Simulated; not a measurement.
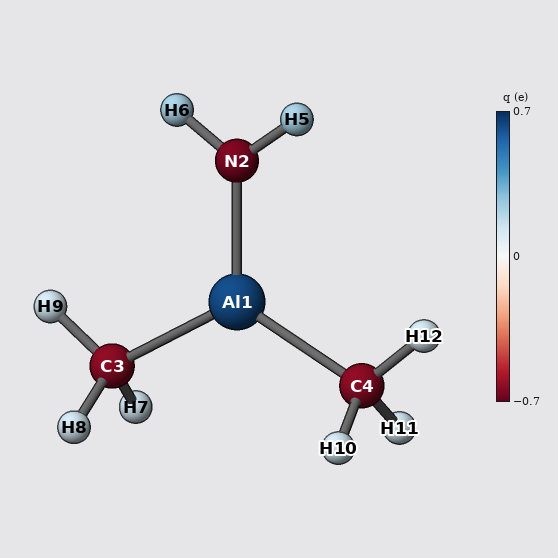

Atoms are coloured by their Mulliken charges. Computed geometry: PBE0-D4/def2-TZVP optimisation. Properties computed with RKS PBE0-D4/def2-TZVP.

List the Mulliken charges.

| atom | value (e) |
| --- | --- |
| Al1 | 0.62 |
| N2 | −0.65 |
| C3 | −0.62 |
| C4 | −0.62 |
| H5 | 0.23 |
| H6 | 0.23 |
| H7 | 0.14 |
| H8 | 0.14 |
| H9 | 0.14 |
| H10 | 0.14 |
| H11 | 0.14 |
| H12 | 0.14 |

Mulliken values depend strongly on the basis set and can even reverse the polarity of a bond.

Time and hardware: a run of the PBE0-D4/def2-TZVP vibrational analysis behind this (12 atoms in its input) took 86 s of wall time on 4 threads of Arm Neoverse V2. The host was shared with other jobs. The program was a development build.
